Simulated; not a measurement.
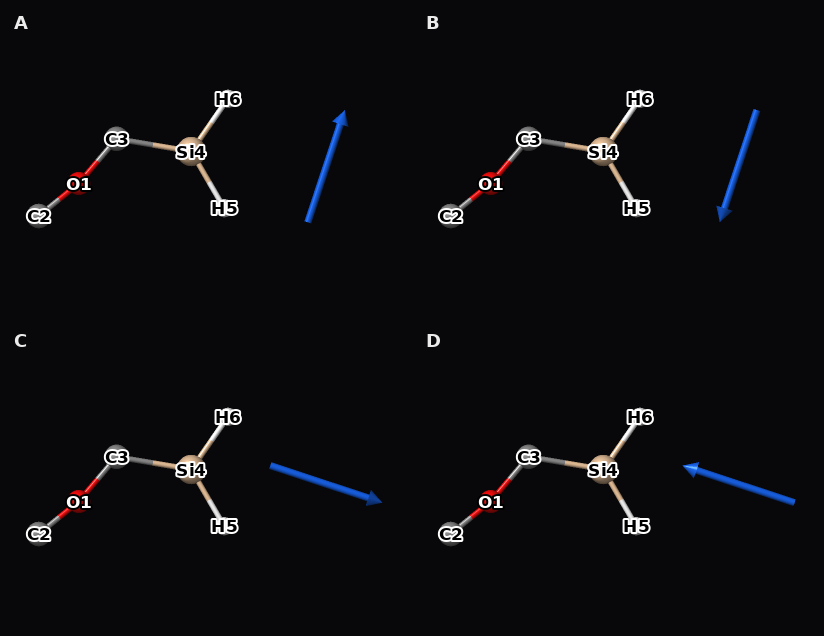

The same molecule four times, each with an arrow. Computed geometry: PBE-D4/def2-SVP optimisation. No frequency run is at hand to confirm it as a minimum. Properties computed with RKS PBE-D4/def2-SVP.

Which arrow points along the dipole moment, from the negative to the positive end?

C. The dipole moment is 2.24 D; it points from the side of C2 to the side of H5 (the outermost atoms at the two ends).

Cost: the run behind this (6 atoms in its input) took 15 s of wall time on 2 threads of Arm Neoverse V1. The host was shared with other jobs. The program was a development build.
